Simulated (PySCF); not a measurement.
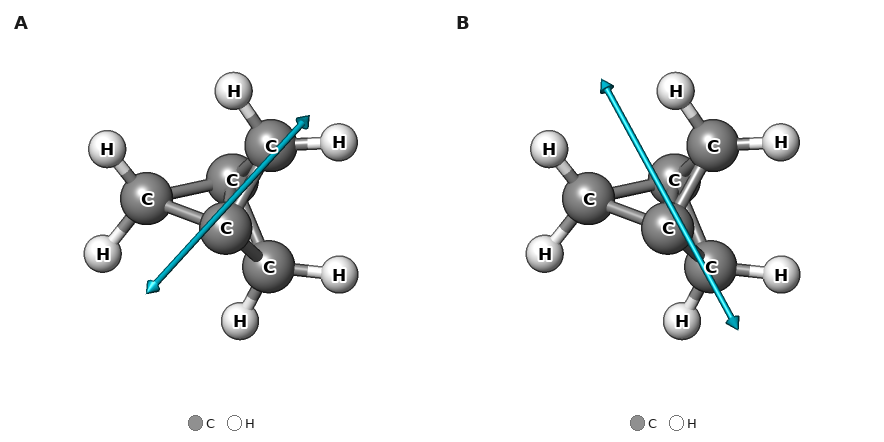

The double arrows show the directions of two transition dipoles from the ground state (lengths mean nothing). Geometry: a frame of a GFN2-xTB molecular-dynamics simulation, not a minimum. Method: TDDFT PBE0/def2-SVPD, vertical, gas phase, core orbitals frozen in the response (PySCF 2.14.0).

### One belongs to singlet state 3 and one to singlet state 4. Which is which?

A: state 3, 7.64 eV (162 nm), oscillator strength 0.070, mainly HOMO−1 → LUMO (weight 0.84).
B: state 4, 8.00 eV (155 nm), oscillator strength 0.056, mainly HOMO−2 → LUMO (weight 0.90).

The TDDFT PBE0/def2-SVPD run behind this (11 atoms in its input) took 16 s (wall time) on one thread of Arm Neoverse N1, with a peak memory of 0.62 GiB. The host was shared with other jobs.
